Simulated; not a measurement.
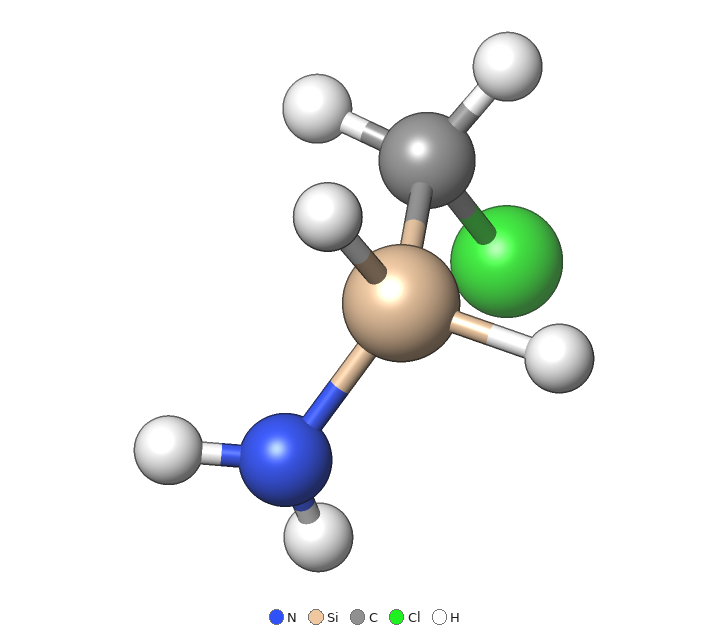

The picture shows the input geometry.

Input file:

```yaml
crystal:
  periodic: [false, false, false]
  atoms:
    - {symbol: N, position_ang: [-1.439099, 0.296824, -0.848251]}
    - {symbol: Si, position_ang: [-0.405997, -0.626884, 0.154545]}
    - {symbol: C, position_ang: [1.227510, 0.206843, 0.603928]}
    - {symbol: Cl, position_ang: [2.099177, 0.613135, -0.906208]}
    - {symbol: H, position_ang: [-1.152620, 0.533287, -1.784597]}
    - {symbol: H, position_ang: [-2.023128, 1.014951, -0.452873]}
    - {symbol: H, position_ang: [-0.054482, -1.892347, -0.535648]}
    - {symbol: H, position_ang: [-1.131227, -0.889057, 1.427525]}
    - {symbol: H, position_ang: [1.085779, 1.137815, 1.154525]}
    - {symbol: H, position_ang: [1.877287, -0.445667, 1.189855]}
basis:
  gaussian: {orbitals: def2-SVP}
hamiltonian: {xc: {name: BLYP}}
md: {timestep: 1 fs, n_steps: 50, ensemble: nvt_langevin, temperature: 1500, initial_velocities: maxwell_boltzmann, friction: 0.01, seed: 23}
```

Command:

```sh
dft run in.yaml --threads 2 --pin off --events-out ev --progress --plain --max-ram 4352MiB
```

Result (its end):

```
mean field -23013.92120458 eV, -845.7460048723 hartree, gradient 1.3e-5 eV, S^2 0.000000; 1 other end points of the search recorded, 0 dependent functions left out
the calculation of the forces begins
reference -23013.92155204 eV, -845.7460176412 hartree; 25, 25 occupied and 69, 69 virtual orbitals, 1069 factors
md step    50: t =    50.00 fs  T =   704.0 K  F+E_penalty+E_count = -23013.92120458 eV  E_kin = 0.909964 eV  (28 SCF iters)
Total energy: -23013.92155204 eV, -845.7460176412 hartree
Atom 0 at    -1.294735     0.477961    -0.805561 Å, force     3.008756    -1.379018     0.368166 eV/Å
Atom 1 at    -0.608135    -0.677949     0.328278 Å, force    -2.324324     2.365529     1.031789 eV/Å
Atom 2 at     1.089485    -0.109326     0.669257 Å, force     3.349561    -2.165918    -2.555309 eV/Å
Atom 3 at     1.852230     0.719126    -1.098139 Å, force    -0.303801    -0.931965     0.470806 eV/Å
Atom 4 at    -1.230070     0.663864    -1.779321 Å, force     1.020285    -0.229968    -1.433764 eV/Å
Atom 5 at    -2.195672     0.680151    -0.603489 Å, force    -4.245279     0.928273     1.367403 eV/Å
Atom 6 at    -0.758637    -2.083340     0.402982 Å, force    -0.036740    -1.829707    -0.642465 eV/Å
Atom 7 at    -1.503693    -0.251193     1.611864 Å, force     0.861598    -0.382845    -0.939660 eV/Å
Atom 8 at     1.039206     0.891211     0.929560 Å, force     0.294984     2.127909     2.074827 eV/Å
Atom 9 at     1.997646    -0.818786     0.902004 Å, force    -1.625039     1.497710     0.258206 eV/Å
Dipole moment:    -0.258778    -0.153094     0.046351 e Å
```

The run converged.

Time and hardware: the run behind this (10 atoms in its input) took 41 s of wall time on 2 threads of Intel Xeon 6975P-C. The host was shared, so the time is rough. The program was a development build.
